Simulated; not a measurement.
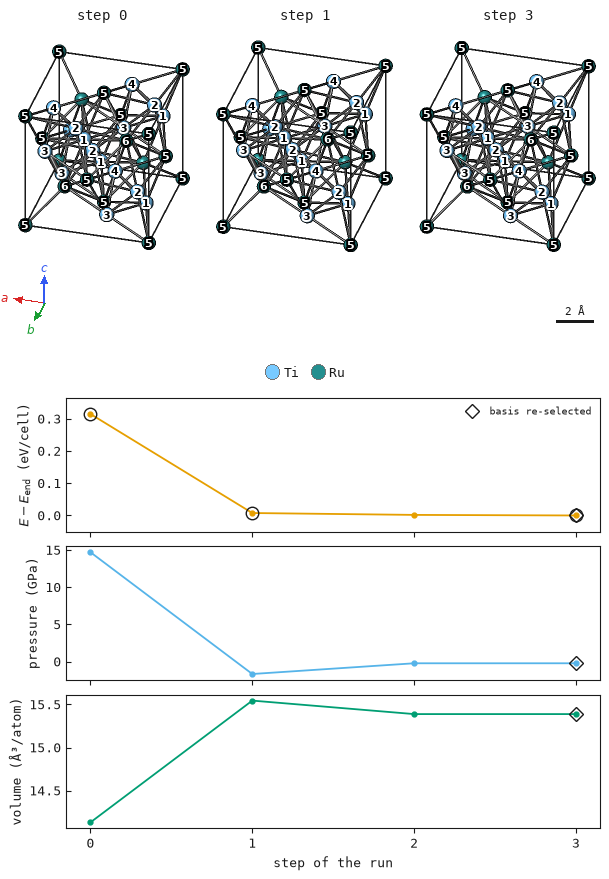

Frames of a relaxation of a crystal of Ti2Ru (built on the cubic Laves (C15)_227 type) (coarse preliminary run), marked on the history of the run. The picture is a ball-and-stick view of the conventional cell (4 times the calculation's cell), seen from a free direction. Lengths and directions refer to the drawn axes.

Case: cubic Laves (C15) type (Fd-3m, No. 227).

Level of theory: DFT PBE, scalar-relativistic, plane waves, PAW.

The input:
```yaml
crystal:
  lattice:
    - [0.0, 3.4868672351, 3.4868672351]
    - [3.4868672351, 0.0, 3.4868672351]
    - [3.4868672351, 3.4868672351, 0.0]
  atoms:
    - { symbol: Ti, position: [0.625, 0.625, 0.625] }
    - { symbol: Ti, position: [0.125, 0.625, 0.625] }
    - { symbol: Ti, position: [0.625, 0.625, 0.125] }
    - { symbol: Ti, position: [0.625, 0.125, 0.625] }
    - { symbol: Ru, position: [0.0, 0.0, 0.0] }
    - { symbol: Ru, position: [0.25, 0.25, 0.25] }
basis:
  ecutwfc: 420
kpoints:
  mp_grid: { grid: [4, 4, 4] }
hamiltonian:
  xc: pbe
scf:
  occupations: { method: gaussian, width: 0.1 }
  lower_state_search: "off"
output:
  forces: true
  stress: true
  eigenvalues: true
relax:
  adjacent_minimum: "off"
  f_tol: 0.04
  max_steps: 70
  cell: { stress_tol: 0.4 }
```

Launched with:
```bash
dft run input.yaml --threads 1 --pin off --max-ram 2560MiB --backend cpu --events-out ev --progress --plain --runs-dir out
```

Question: What happens along the run?

Answer: The energy falls by 0.315 eV per cell of the calculation in 2 accepted moves (3 points after the start). All forces vanish by symmetry, so only the cell relaxes. Pressure: 14.71 GPa at the start and −0.22 GPa at the end. The SCF was repeated once at an unchanged geometry on a basis and grid sized afresh for the cell, which shifted the energy by 1.8 meV per cell of the calculation at most. The atoms keep their places relative to the cell (all moves are under 0.005 Å). The drawn cell changes as follows: a = b = c 6.974 → 7.175 Å (+2.9 %); the volume changes by +8.9 %. Some distances before and after: Ru5–Ru6 3.020 → 3.107 Å, Ti1–Ru5 2.891 → 2.974 Å, Ti1–Ti2 2.466 → 2.537 Å. The space group stays Fd-3m (No. 227). The run took 5.4 s on 1 thread of Intel(R) Xeon(R) 6975P-C (Granite Rapids), with other jobs on the host, peak memory 0.42 GiB. From step 0 to 1: volume +10.0 %, energy −0.307 eV per cell of the calculation. From step 1 to 3: volume −1.0 %, energy −7.6 meV per cell of the calculation.
